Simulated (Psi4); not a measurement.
**wB97M-V/def2-SVP run of GaHCl2O (SMILES [OH][Ga]([Cl])[Cl])**

Aim: the vertical ionisation energy of GaHCl2O at wB97M-V/def2-SVP, from 2 runs. 

The calculation is run with Psi4 1.11.

2 further runs of the same task are left out: 1 that didn't finish, 1 set aside as unsound or not needed.

## 1. The structure to begin with

GaHCl2O has 5 atoms, charge 0, and is taken as a singlet. As SMILES, `[OH][Ga]([Cl])[Cl]`. The coordinates come from a PBE0-D4/def2-TZVP relaxation.

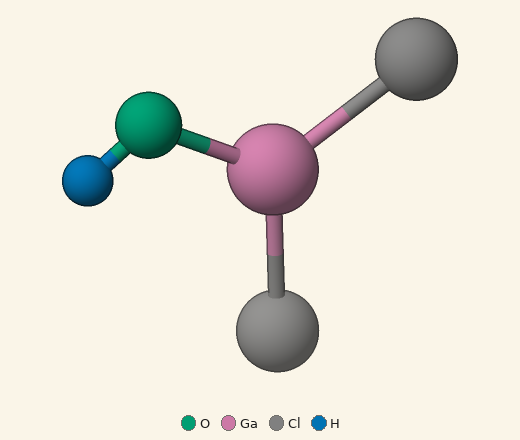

Viewed from a chosen angle; oxygen teal, gallium pink, chlorine grey, hydrogen blue.

## 2. The energy at wB97M-V/def2-SVP

File job.py:

```python
import psi4

psi4.set_memory('2200 MB')
psi4.set_num_threads(1)
psi4.core.set_output_file('output.dat', False)

m = psi4.geometry("""
0 1
O      0.254500     1.354600     0.245900
Ga     0.118500    -0.394500     0.056800
Cl     1.500000    -1.634900     1.057700
Cl    -1.407900    -1.236300    -1.155800
H     -0.415200     1.837400    -0.246000
symmetry c1
no_reorient
no_com
""")

options = {'basis': 'def2-SVP', 'puream': True, 'e_convergence': 1e-09, 'd_convergence': 1e-08, 'scf_type': 'pk', 'dft_radial_points': 99, 'dft_spherical_points': 590}
psi4.set_options(options)

e = psi4.energy('WB97M-V')
print('E =', round(e, 9))
```

Run with:

```
$ python job.py
```

output.dat:

```text
[...]
  Running in c1 symmetry.
[...]
  Nuclear repulsion =  438.684256215280755
[...]
  Multiplicity = 1
[...]
  Nalpha       = 37
  Nbeta        = 37
[...]
    Number of basis functions: 87
[...]
   @RKS iter   1: -2918.81745529225464   -2.10290e+00   2.85035e-02 DIIS/ADIIS
[...]
   @RKS iter  13: -2920.46419351119130   -5.00222e-12   3.26130e-09 DIIS
[...]
    Orbital Energies [Eh]
    ---------------------
    Doubly Occupied:
       1A   -373.164424     2A   -101.845901     3A   -101.844620
       4A    -46.238730     5A    -40.894584     6A    -40.890878
       7A    -40.889604     8A    -19.356527     9A     -9.646527
      10A     -9.645391    11A     -7.356067    12A     -7.355082
      13A     -7.350664    14A     -7.350104    15A     -7.349479
      16A     -7.348805    17A     -5.735155    18A     -3.991039
      19A     -3.984499    20A     -3.981464    21A     -1.120357
      22A     -1.025079    23A     -1.021794    24A     -1.014075
      25A     -1.011988    26A     -0.998255    27A     -0.935405
      28A     -0.921668    29A     -0.623768    30A     -0.547370
      31A     -0.487704    32A     -0.462234    33A     -0.460185
      34A     -0.428830    35A     -0.428338    36A     -0.427383
[...]
  @RKS Final Energy: -2920.46419351119130
   => Energetics <=
    Nuclear Repulsion Energy =            438.6842562152807545
    One-Electron Energy =               -4932.8962154427908899
    Two-Electron Energy =                1683.4481866730141064
    DFT Exchange-Correlation Energy =    -110.0071226421530071
    Empirical Dispersion Energy =           0.0000000000000000
    VV10 Nonlocal Energy =                  0.3067016854575918
    Total Energy =                      -2920.4641935111917519
[...]
 Multipole Moments:
 ------------------------------------------------------------------------------------
     Multipole            Electronic (a.u.)      Nuclear  (a.u.)        Total (a.u.)
 ------------------------------------------------------------------------------------
 L = 1.  Multiply by 2.5417464519 to convert [e a0] to [Debye]
 Dipole X            :        -13.3462648           12.9635212           -0.3827436
 Dipole Y            :         91.7917531          -91.3979269            0.3938262
 Dipole Z            :         -3.7041712            3.4285301           -0.2756411
 Magnitude           :                                                    0.6144670
[...]
```

On the terminal:

```text
E = -2920.464193511
```

Run time: 65 s. Hardware: 1 thread of AMD EPYC 7R43 (Zen 3), shared host; peak memory 0.98 GiB.

## 3. The doublet cation at the same level

File cl2gaho.xyz:

```xyz
5
Cl2GaHO
O      0.254500     1.354600     0.245900
Ga     0.118500    -0.394500     0.056800
Cl     1.500000    -1.634900     1.057700
Cl    -1.407900    -1.236300    -1.155800
H     -0.415200     1.837400    -0.246000
```

File run.py:

```python
import psi4

psi4.set_memory(2200000000)
psi4.set_num_threads(1)
psi4.core.set_output_file('output.dat', False)

with open('cl2gaho.xyz') as f:
    atoms = ''.join(f.readlines()[2:])
m = psi4.geometry('1 2\n' + atoms + 'symmetry c1')

options = {'basis': 'def2-SVP', 'reference': 'uks', 'puream': True, 'e_convergence': 1e-09, 'd_convergence': 1e-08, 'scf_type': 'pk', 'dft_radial_points': 99, 'dft_spherical_points': 590, 'maxiter': 100}
psi4.set_options(options)

energy_value, wavefunction = psi4.energy('wb97m-v', return_wfn=True)
print(f'total energy {energy_value:.8f} hartree = {energy_value * 27.211386:.5f} eV')
for k, v in sorted(psi4.core.scalar_variables().items()):
    print(f'{k:45s} {v:18.10f}')
```

Run with:

```
$ python run.py
```

output.dat:

```text
[...]
  Running in c1 symmetry.
[...]
  Nuclear repulsion =  438.684256215280755
[...]
  Multiplicity = 2
[...]
  Nalpha       = 37
  Nbeta        = 36
[...]
    Number of basis functions: 87
[...]
   @UKS iter   1: -2918.32315596015042   -1.60860e+00   2.87328e-02 DIIS/ADIIS
[...]
   @UKS iter  32: -2920.02644231365775   -2.22826e-11   9.82174e-09 DIIS
[...]
   @S^2 Observed:                7.596904786E-01
[...]
    Orbital Energies [Eh]
    ---------------------
    Alpha Occupied:
       1A   -373.395739     2A   -102.143531     3A   -102.130989
       4A    -46.470145     5A    -41.125566     6A    -41.122645
       7A    -41.121011     8A    -19.552239     9A     -9.941985
      10A     -9.929617    11A     -7.656624    12A     -7.647705
      13A     -7.643649    14A     -7.642806    15A     -7.635252
      16A     -7.630671    17A     -5.966398    18A     -4.220929
      19A     -4.217053    20A     -4.212408    21A     -1.317818
      22A     -1.265926    23A     -1.262574    24A     -1.245036
      25A     -1.241556    26A     -1.222595    27A     -1.202210
      28A     -1.188854    29A     -0.835240    30A     -0.781695
      31A     -0.740473    32A     -0.718010    33A     -0.707461
      34A     -0.700555    35A     -0.686342    36A     -0.650991
[...]
  @UKS Final Energy: -2920.02644231365775
   => Energetics <=
    Nuclear Repulsion Energy =            438.6842562152807545
    One-Electron Energy =               -4914.5798738797711849
    Two-Electron Energy =                1665.3669104411433182
    DFT Exchange-Correlation Energy =    -109.8017955267826835
    Empirical Dispersion Energy =           0.0000000000000000
    VV10 Nonlocal Energy =                  0.3040604364721846
    Total Energy =                      -2920.0264423136577534
[...]
 Multipole Moments:
 ------------------------------------------------------------------------------------
     Multipole            Electronic (a.u.)      Nuclear  (a.u.)        Total (a.u.)
 ------------------------------------------------------------------------------------
 L = 1.  Multiply by 2.5417464519 to convert [e a0] to [Debye]
 Dipole X            :         -0.0047191           -0.5305625           -0.5352816
 Dipole Y            :         -2.2944641            1.9761843           -0.3182798
 Dipole Z            :         -0.1147190           -0.3124848           -0.4272038
 Magnitude           :                                                    0.7552030
[...]
```

On the terminal:

```text
total energy -2920.02644231 hartree = -79457.96665 eV
CURRENT ENERGY                                  -2920.0264423137
CURRENT REFERENCE ENERGY                        -2920.0264423137
DD SOLVATION ENERGY                                 0.0000000000
DFT FUNCTIONAL TOTAL ENERGY                     -2920.0264423137
DFT TOTAL ENERGY                                -2920.0264423137
DFT VV10 ENERGY                                     0.3040604365
DFT XC ENERGY                                    -109.8017955268
GRID ELECTRONS ALPHA                               37.0000011077
GRID ELECTRONS BETA                                36.0000011426
GRID ELECTRONS TOTAL                               73.0000022503
NUCLEAR REPULSION ENERGY                          438.6842562153
ONE-ELECTRON ENERGY                             -4914.5798738798
PCM POLARIZATION ENERGY                             0.0000000000
PE ENERGY                                           0.0000000000
SCF ITERATION ENERGY                            -2920.0264423137
SCF ITERATIONS                                     32.0000000000
SCF TOTAL ENERGY                                -2920.0264423137
TWO-ELECTRON ENERGY                              1665.3669104411
XC GRID RADIAL POINTS                              99.0000000000
XC GRID SPHERICAL POINTS                          590.0000000000
XC GRID TOTAL POINTS                           276022.0000000000
```

It took 2.9 min on 1 thread of AMD EPYC 7R43 (Zen 3), shared host; peak memory 0.98 GiB.

## 4. Outcome

Level: wB97M-V/def2-SVP.

```
                                          quantity           value
                     singlet GaHCl2O: total energy  -2920.46419 Eh
                    singlet GaHCl2O: dipole moment          1.56 D
                      singlet GaHCl2O: HOMO energy       -11.45 eV
                      singlet GaHCl2O: LUMO energy         0.61 eV
                    singlet GaHCl2O: HOMO–LUMO gap        12.06 eV
                      doublet cation: total energy  -2920.02644 Eh
doublet cation: HOMO energy (highest over α and β)       -16.96 eV
 doublet cation: LUMO energy (lowest over α and β)       -12.36 eV
                              doublet cation: ⟨S²⟩           0.760
vertical ionisation energy (to the doublet cation)       11.912 eV
```

In words: The vertical ionisation energy comes to 11.91 eV (275 kcal/mol). The negative HOMO energy of the first species, 11.45 eV, lies 0.47 eV below that difference.
